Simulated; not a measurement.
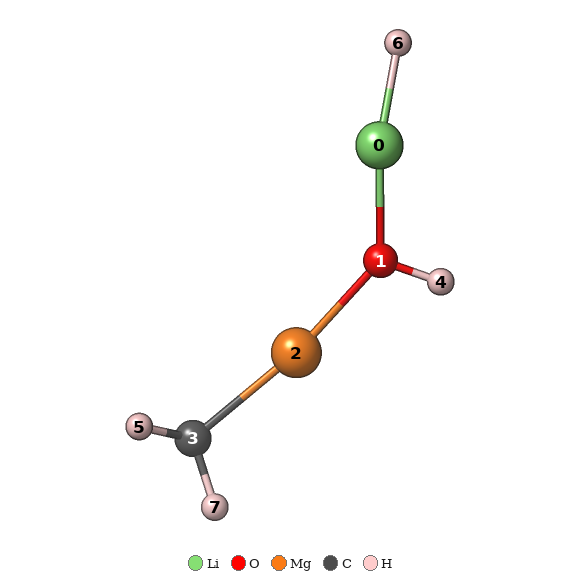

The picture shows the input geometry. Atoms are numbered from 0, in the order of the input.

The calculation was set up as follows.

```yaml
crystal:
  periodic: [false, false, false]
  atoms:
    - {symbol: Li, position_ang: [3.515569, 0.254939, 0.730635]}
    - {symbol: O, position_ang: [1.945013, -0.569780, 0.731348]}
    - {symbol: Mg, position_ang: [0.160847, -0.218636, 0.139908]}
    - {symbol: C, position_ang: [-1.655219, 0.404548, -0.585787]}
    - {symbol: H, position_ang: [2.027443, -1.433266, 1.148611]}
    - {symbol: H, position_ang: [-1.835191, 1.452240, -0.334295]}
    - {symbol: H, position_ang: [5.042223, 0.486145, 0.351198]}
    - {symbol: H, position_ang: [-2.464558, -0.191314, -0.157940]}
basis:
  gaussian: {orbitals: def2-SVP}
total_charge: 1
hamiltonian: {xc: pbe, dispersion: d4}
relax: {f_tol: 0.03, max_steps: 250}
```

Command:

```sh
dft run in.yaml --threads 2 --pin off --events-out ev --progress --plain --max-ram 4352MiB
```

Output (its end):

```
848 factors; their error is unknown
mean field -8782.71728778 eV, -322.7589071863 hartree, gradient 1.3e-5 eV, S^2 0.000000; 1 other end points of the search recorded, 0 dependent functions left out
the calculation of the forces begins
reference -8782.71735935 eV, -322.7589098164 hartree; 16, 16 occupied and 59, 59 virtual orbitals, 848 factors
Total energy: -8782.79443584 eV, -322.7617423251 hartree
Atom 0 at     4.214439    -0.981402     1.281630 Å, force    -0.004131    -0.001130    -0.000814 eV/Å
Atom 1 at     2.505162    -1.252211     0.877761 Å, force    -0.002090     0.000355    -0.000598 eV/Å
Atom 2 at     0.959086    -0.222299     0.321340 Å, force    -0.011827     0.013218    -0.005432 eV/Å
Atom 3 at    -0.588016     1.034688    -0.271167 Å, force     0.010158    -0.004337     0.002952 eV/Å
Atom 4 at     2.277402    -2.200494     0.960364 Å, force     0.004888    -0.001337     0.001637 eV/Å
Atom 5 at    -0.995372     0.710965    -1.250569 Å, force     0.000663    -0.001633     0.000702 eV/Å
Atom 6 at    -0.227629     2.079095    -0.369937 Å, force     0.001425    -0.003180     0.000948 eV/Å
Atom 7 at    -1.408944     1.016535     0.474258 Å, force     0.000912    -0.001956     0.000605 eV/Å
Dipole moment:     1.942759    -0.691174     0.609501 e Å
```

Timing: the calculation behind this (8 atoms in its input) took 94 s on 2 threads of Arm Neoverse V2. The host was shared, and the program was a development build.
